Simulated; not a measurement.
# Geometry relaxation of C$_{2}$H$_{10}$AlAs (part 2 of 2)

The same run, continued: C$_{2}$H$_{10}$AlAs; RKS PBE0-D4/def2-SVP. The input holds or restrains some coordinates. It belongs to a series of runs on one base structure; here: pulled along the bonds that form and break, towards end A.

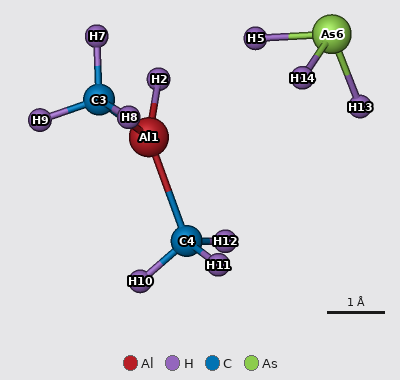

*The geometry at step 7 of the log (ball-and-stick view, seen at a tilt; atoms are numbered from 1 in the order of the input).*

Trajectory as extended XYZ, continued
```
14
Properties=species:S:1:pos:R:3:forces:R:3 step=4 energy=-69650.04596
Al   -0.4027    0.5081    0.2748    0.4586  -0.4372  -0.8879
H    -1.3877    0.8695   -0.9346   -0.2684   0.3151   0.1707
C     1.1128    1.7519    0.3871   -0.1867   0.0116   0.1279
C    -1.1096   -0.9879    1.3047   -0.0231   0.1040   0.1175
H    -0.2941   -0.1986   -1.9588    0.3396  -0.0381  -0.6593
As    0.7745   -1.2473   -2.4405   -0.2013   0.3079   3.2346
H     1.1032    2.3714   -0.5241   -0.0767   0.0216  -0.0102
H     2.1576    1.4584    0.5620   -0.0997  -0.2962   0.1134
H     0.8228    2.4106    1.2188    0.1330   0.3534   0.1618
H    -1.5662   -0.4653    2.1593   -0.2487  -0.1248   0.3194
H    -0.5129   -1.8135    1.7131    0.2772   0.1218  -0.0003
H    -1.9367   -1.4345    0.7309   -0.0437   0.0589  -0.0262
H    -0.1483   -2.2029   -1.6375    0.2038  -0.2214  -0.6436
H     1.3874   -1.0196   -0.8552   -0.2639  -0.1766  -2.0178
14
Properties=species:S:1:pos:R:3:forces:R:3 step=5 energy=-69650.34047
Al   -0.4829    0.6088    0.3713    0.9750  -0.8361  -0.5269
H    -1.3424    0.8730   -0.8886   -0.7678   0.5101  -0.3709
C     1.0910    1.7823    0.4329   -0.2043   0.1661   0.2228
C    -1.1267   -0.9568    1.3476   -0.2031   0.2322   0.2580
H    -0.2475   -0.2293   -2.0915    0.0987   0.0274  -0.3077
As    0.7812   -1.3198   -2.4343   -0.1521   0.0853   1.0616
H     1.0955    2.3665   -0.5054   -0.0437  -0.0315   0.0952
H     2.1187    1.4173    0.5971   -0.2139  -0.1847   0.1276
H     0.8564    2.4934    1.2464    0.2551   0.2136   0.0140
H    -1.6264   -0.4993    2.2229   -0.1285  -0.2818   0.1834
H    -0.4801   -1.7667    1.7190    0.1747   0.2234  -0.0111
H    -1.9261   -1.4173    0.7395    0.0586   0.0777   0.0437
H    -0.1445   -2.3096   -1.7142    0.0986  -0.1160  -0.2568
H     1.4339   -1.0425   -1.0427    0.0527  -0.0858  -0.5331
14
Properties=species:S:1:pos:R:3:forces:R:3 step=6 energy=-69650.52247
Al   -0.4727    0.5833    0.3002    0.5009  -0.2238   0.3575
H    -1.3312    0.8572   -0.9565   -0.6269   0.3498  -0.4742
C     1.0496    1.8079    0.5138   -0.0233  -0.0440  -0.0561
C    -1.1301   -0.8882    1.4155   -0.0649   0.0115  -0.0151
H    -0.2512   -0.2584   -2.1398   -0.0024   0.0659  -0.2726
As    0.7370   -1.3531   -2.5515   -0.0312  -0.0013   0.7452
H     1.1535    2.3312   -0.4545    0.0827   0.0262   0.1158
H     2.0256    1.3549    0.7626   -0.1241  -0.0016   0.0331
H     0.8396    2.5801    1.2770    0.0400  -0.0400  -0.0258
H    -1.6863   -0.4918    2.2866    0.0509  -0.0605  -0.0291
H    -0.3919   -1.6133    1.7978    0.0006   0.1095  -0.0198
H    -1.8628   -1.4345    0.7932    0.0502  -0.0409   0.1335
H    -0.1564   -2.3686   -1.8315    0.0746  -0.0711  -0.1738
H     1.4773   -1.1067   -1.2129    0.0728  -0.0796  -0.3184
14
Properties=species:S:1:pos:R:3:forces:R:3 step=7 energy=-69650.56884
Al   -0.5195    0.6219    0.2538    0.3580  -0.1491   0.4225
H    -1.3313    0.8554   -1.0482   -0.5517   0.3178  -0.3916
C     1.0098    1.8210    0.5636    0.2870  -0.0775  -0.2376
C    -1.1241   -0.8275    1.4370    0.0457  -0.3361  -0.1166
H    -0.2809   -0.2820   -2.2018   -0.0550   0.0927   0.0303
As    0.6829   -1.3836   -2.6045    0.2933  -0.2482   0.0276
H     1.2573    2.3691   -0.3757   -0.0452  -0.1961   0.3753
H     1.9242    1.2850    0.9030   -0.2640   0.1640  -0.1036
H     0.7912    2.5824    1.3332   -0.0224  -0.0132  -0.0017
H    -1.6779   -0.4474    2.3144    0.0327   0.0211  -0.0197
H    -0.2899   -1.4492    1.8322   -0.2569   0.1851  -0.1172
H    -1.8230   -1.4958    0.8824    0.2712   0.1967   0.2267
H    -0.1734   -2.4594   -1.9387    0.0515   0.0565   0.0231
H     1.5547   -1.1898   -1.3507   -0.1444  -0.0137  -0.1174
14
Properties=species:S:1:pos:R:3:forces:R:3 step=8 energy=-69650.58419
Al   -0.5486    0.6407    0.2191    0.4789  -0.2188   0.5449
H    -1.3537    0.8792   -1.0786   -0.5993   0.3314  -0.4613
C     0.9952    1.8049    0.5716    0.1822  -0.0192  -0.1585
C    -1.1075   -0.8073    1.4237    0.0075  -0.2243  -0.0821
H    -0.2760   -0.3003   -2.1598   -0.1216   0.1271  -0.0608
As    0.6736   -1.3912   -2.6208    0.1497  -0.1678  -0.0737
H     1.2939    2.3604   -0.3415   -0.0418  -0.1135   0.2190
H     1.8810    1.2466    0.9364   -0.1633   0.0834  -0.0625
H     0.7663    2.5593    1.3453   -0.0213  -0.0071  -0.0028
H    -1.6600   -0.4234    2.3002    0.0118   0.0198  -0.0176
H    -0.2504   -1.3861    1.8238   -0.1442   0.1206  -0.0783
H    -1.7840   -1.5166    0.9038    0.1483   0.1357   0.1337
H    -0.1661   -2.4663   -1.9429    0.0032  -0.0329   0.0259
H     1.5364   -1.1997   -1.3803    0.1100  -0.0346   0.0742
14
Properties=species:S:1:pos:R:3:forces:R:3 step=9 energy=-69650.59781
Al   -0.5661    0.6436    0.2056    0.4597  -0.2332   0.4458
H    -1.3838    0.9000   -1.0811   -0.5984   0.3454  -0.4554
C     0.9910    1.7761    0.5712   -0.0309   0.0062   0.0178
C    -1.1156   -0.7948    1.4157    0.0042   0.0311   0.0053
H    -0.2953   -0.3066   -2.1242   -0.1283   0.1588   0.0227
As    0.6364   -1.3857   -2.6388    0.2605  -0.2685  -0.0207
H     1.3186    2.3322   -0.3210    0.0292   0.0103  -0.0061
H     1.8491    1.2009    0.9556    0.0124  -0.0082   0.0014
H     0.7488    2.5261    1.3457    0.0029   0.0025  -0.0002
H    -1.6540   -0.3883    2.2904   -0.0094  -0.0026   0.0023
H    -0.2522   -1.3524    1.8139    0.0082  -0.0133   0.0051
H    -1.7920   -1.5107    0.9236   -0.0147  -0.0311   0.0122
H    -0.1070   -2.4714   -1.8671    0.0072   0.0046  -0.0019
H     1.6222   -1.1689   -1.4896   -0.0025  -0.0020  -0.0283
```

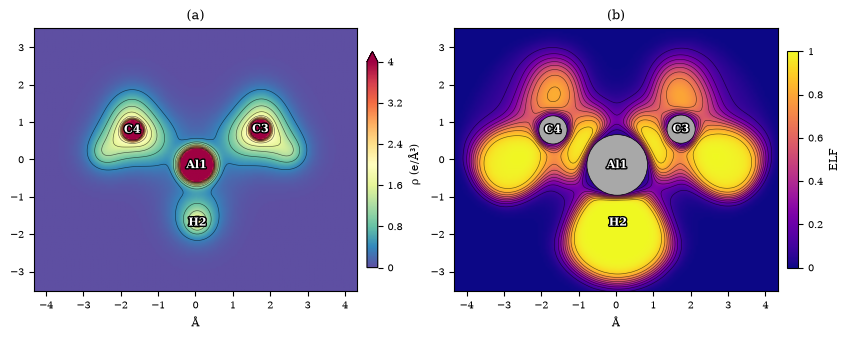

*(a) total electron density; (b) electron localisation function on the plane of atoms H2, Al1 and C3. Grey discs, where drawn, cover atomic cores.*

The section cuts through Al, H and C sites.

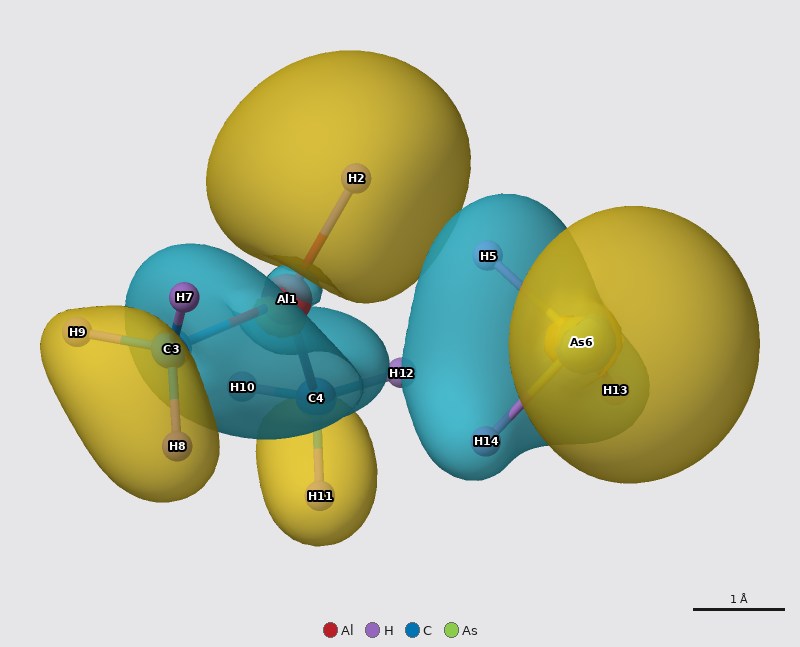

*The HOMO at ±0.06 Å⁻³ᐟ² (yellow and cyan are the two phases), seen from the side.*

Its weight (Hirshfeld) is mainly on As6 (30 %), H2 (25 %), Al1 (20 %) and C3 (10 %). Its energy is −7.59 eV.

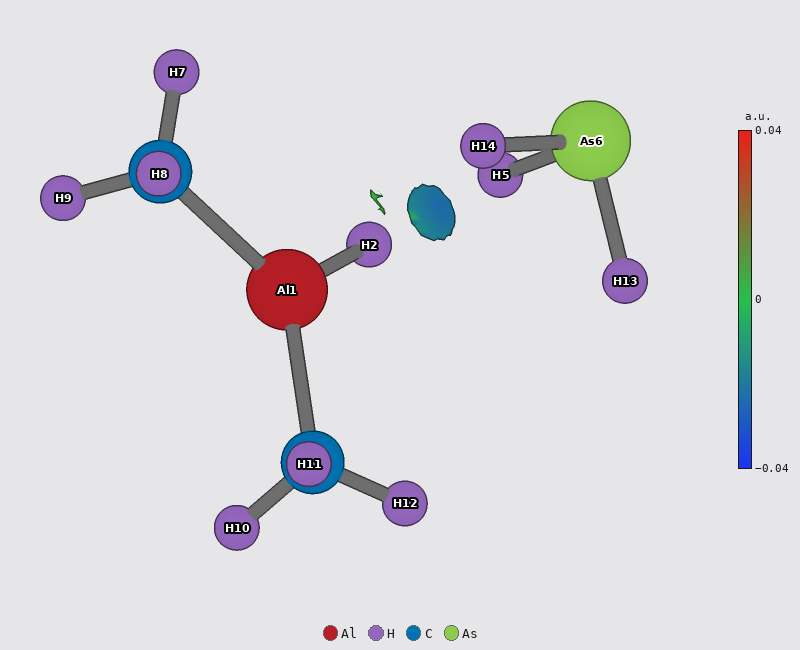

*Non-covalent interaction (NCI) plot: the surface where the reduced density gradient is 0.4, for densities under 0.05 a.u., coloured by sign(λ₂)ρ; seen face on.*

The run was set up as follows.

The input
```yaml
crystal:
  periodic: [false, false, false]
  atoms:
    - { symbol: Al, position_ang: [-0.0625, 0.1889, 0.1009] }
    - { symbol: H, position_ang: [-1.3586, 0.7362, -1.3254] }
    - { symbol: C, position_ang: [1.1132, 1.7487, 0.3824] }
    - { symbol: C, position_ang: [-1.1076, -0.9852, 1.2978] }
    - { symbol: H, position_ang: [-0.6541, 0.1421, -1.6812] }
    - { symbol: As, position_ang: [0.753, -1.1424, -2.2282] }
    - { symbol: H, position_ang: [1.1063, 2.3706, -0.5219] }
    - { symbol: H, position_ang: [2.1592, 1.4693, 0.5577] }
    - { symbol: H, position_ang: [0.8214, 2.3994, 1.212] }
    - { symbol: H, position_ang: [-1.5583, -0.4645, 2.1491] }
    - { symbol: H, position_ang: [-0.5235, -1.8162, 1.7125] }
    - { symbol: H, position_ang: [-1.9345, -1.4364, 0.7336] }
    - { symbol: H, position_ang: [-0.1552, -2.1939, -1.6124] }
    - { symbol: H, position_ang: [1.4012, -1.0165, -0.7769] }
basis:
  gaussian: { orbitals: def2-SVP }
hamiltonian:
  xc: pbe0
  dispersion: d4
relax:
  f_tol: 0.15
  max_steps: 25
  restrain:
    - { distance: [0, 5], at: 3.7, k: 30.0 }
    - { distance: [4, 1], at: 1.92, k: 30.0 }
    - { distance: [0, 1], at: 1.52, k: 30.0 }
    - { distance: [4, 5], at: 1.5, k: 30.0 }
output:
  orbitals: {}
```

Run as:
```bash
dft run input.yaml --threads 4 --pin off --max-ram 5120MiB --backend cpu --events-out ev --progress --plain --runs-dir out
```

Summary

| quantity | value |
| --- | --- |
| outcome | converged under the restraints of the input |
| total energy | −69650.5978 eV |
| mean-field energy | −69650.3782 eV |
| largest force (length of the vector) at the end, held atoms and coordinates included | 0.828 eV/Å |
| hardware | 4 threads of Arm Neoverse N1, 16 GiB of memory available, shared host |
| wall time | 37 s (CPU time 2.3 min) |
| peak memory | 0.34 GiB |
